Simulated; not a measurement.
**CaAgI$_{3}$: density, localisation and related maps**

The calculation's input:

```
crystal:
  lattice:
    - [5.7085394419, 0.0, 0.0]
    - [0.0, 5.7085394419, 0.0]
    - [0.0, 0.0, 5.7085394419]
  atoms:
    - { symbol: Ca, position: [0.0, 0.0, 0.0] }
    - { symbol: Ag, position: [0.5, 0.5, 0.5] }
    - { symbol: I, position: [0.0, 0.5, 0.5] }
    - { symbol: I, position: [0.5, 0.0, 0.5] }
    - { symbol: I, position: [0.5, 0.5, 0.0] }
kpoints:
  mp_grid: { grid: [6, 6, 6] }
  band_path:
    path: [[0.0, 0.0, 0.0], [0.0, 0.5, 0.0], [0.5, 0.5, 0.0], [0.5, 0.5, 0.5]]
    npoints: 1
hamiltonian:
  xc: r2scan
  dispersion: rvv10
scf:
  occupations: { method: fermi_dirac, width: 0.03 }
  n_extra_bands: 5
output:
  forces: true
  stress: true
  eigenvalues: true
  write_density: true
  write_potential: true
  elf: true
  volumetric_format: npy
```

Run with:

```sh
dft run input.yaml --threads 2 --pin off --max-ram 29491MiB --backend cpu --events-out ev --progress --plain --runs-dir out
```

Below, planes, directions and counts refer to the conventional cell (a = 5.71 Å, b = 5.71 Å, c = 5.71 Å, α = 90.00°, β = 90.00°, γ = 90.00°).

Space group Pm-3m; a cell that goes back to a database of computed crystals (as listed there, or changed since), not necessarily the ambient phase; started from the KZnF3-221 prototype, which need not be the ambient phase.

Method: DFT, r2SCAN+rVV10, plane waves, PAW.

The density is the valence pseudo-density of a PAW calculation; it isn't the true density close to the nuclei.

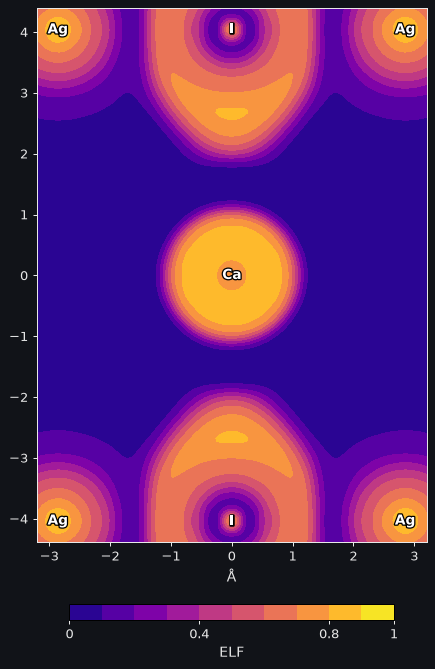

Figure 1. ELF on the (011̄) plane of the conventional cell.

**What does the map show?**

The plane passes through Ca, Ag and I nuclei. Ag–I (2.85 Å): the ELF is about 0.30 at the midpoint and 0.15 at its lowest between the atoms. Ca–I (4.04 Å): the ELF peaks at about 0.80 in the valence shell of I, 1.4 Å from its nucleus, and drops to about 0 between the two atoms (a largely ionic contact). The features right at Ca and Ag lie inside the PAW spheres, where the map follows smoothed inner orbitals and isn't to be read closely.

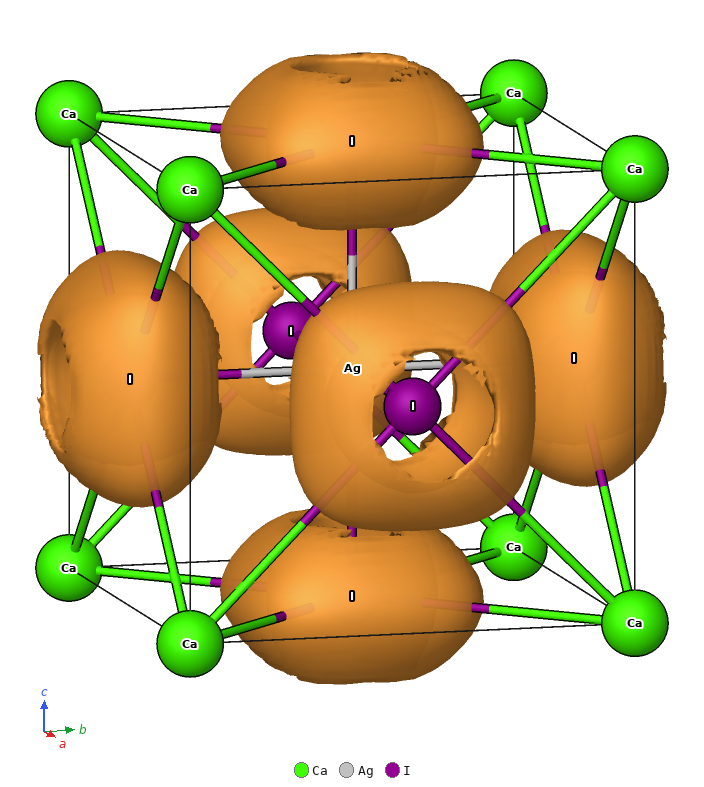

Figure 2. Isosurface of the ELF at 0.7 (orange), seen slightly off an axis. Only the valence region is drawn (cores and ρ < 0.01 e/Å³ removed). Sticks mark near contacts.

**Describe the localisation domains.**

At this value the surface marks out three regions wrapped around I (the valence shell of each), counted in one cell of 5 atoms. Any copies at cell faces, edges or corners count once.

Cost: the r2SCAN+rVV10 single point behind this (5 atoms in its input) took 20 s on 2 threads of AMD EPYC 7R13 (Zen 3), with a peak memory of 1.1 GiB. The host was shared with other jobs. The program was a development build.
